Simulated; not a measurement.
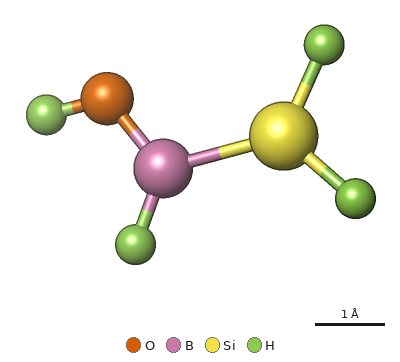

Starting structure of BSiH₄O (multiplicity 2). The picture is a ball-and-stick view, seen at a tilt.

All numbers below come from an electronic-structure code, UKS PBE0-D4/def2-TZVP.

Input
```yaml
crystal:
  periodic: [false, false, false]
  atoms:
    - {symbol: O, position_ang: [-1.555680, -0.081200, -0.478260]}
    - {symbol: B, position_ang: [-0.232860, -0.427080, -0.491560]}
    - {symbol: Si, position_ang: [0.897730, 0.491840, 0.725020]}
    - {symbol: H, position_ang: [-2.126970, -0.543580, -1.089270]}
    - {symbol: H, position_ang: [0.153360, -1.264120, -1.240240]}
    - {symbol: H, position_ang: [0.523560, 1.530150, 1.685890]}
    - {symbol: H, position_ang: [2.340870, 0.293990, 0.888410]}
basis:
  gaussian: {orbitals: def2-TZVP}
magnetization: {spin_polarized: true, initial_magnetization: 1}
hamiltonian: {xc: pbe0, dispersion: d4}
relax: {f_tol: 0.005, max_steps: 200}
```

Command:
```bash
dft run in.yaml --threads 2 --pin off --events-out ev --progress --plain --max-ram 4352MiB
```

Where does the relaxation end?

The largest move after the best rigid fit is that of H7, 0.11 Å. Largest moves by element: H 0.11 Å, Si 0.06 Å, B 0.06 Å, O 0.05 Å. Among the contacts that change: B2–Si3 1.898 → 1.965 Å, Si3–H6 1.463 → 1.482 Å, B2–H5 1.188 → 1.203 Å, Si3–H7 1.466 → 1.481 Å. Bond angles that change, for instance: H6–Si3–H7 105.9° → 113.1°, B2–Si3–H7 126.3° → 121.4°, Si3–B2–H5 123.5° → 119.2°. After 6 geometry steps the energy has fallen by 0.087 eV. The largest force component goes from 1.2 to 0.00075 eV/Å.

Final geometry:

```xyz
7

O    -1.6034   -0.0898   -0.4967
B    -0.2813   -0.3986   -0.4752
Si    0.9238    0.5288    0.7701
H    -2.1002   -0.6009   -1.1407
H     0.1674   -1.2374   -1.2120
H     0.5226    1.5808    1.7346
H     2.3711    0.2171    0.8199
```

After the run, drawn alike:

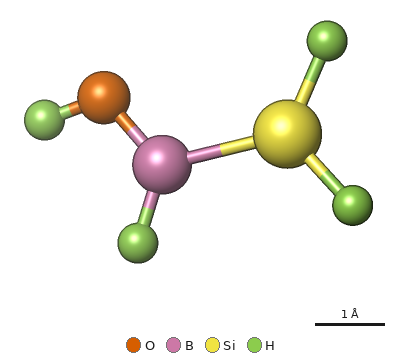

Run time: the PBE0-D4/def2-TZVP relaxation behind this (7 atoms in its input) took 25 s of wall time on 2 threads of Arm Neoverse V1. The host was shared, so the time is rough. The program was a development build.
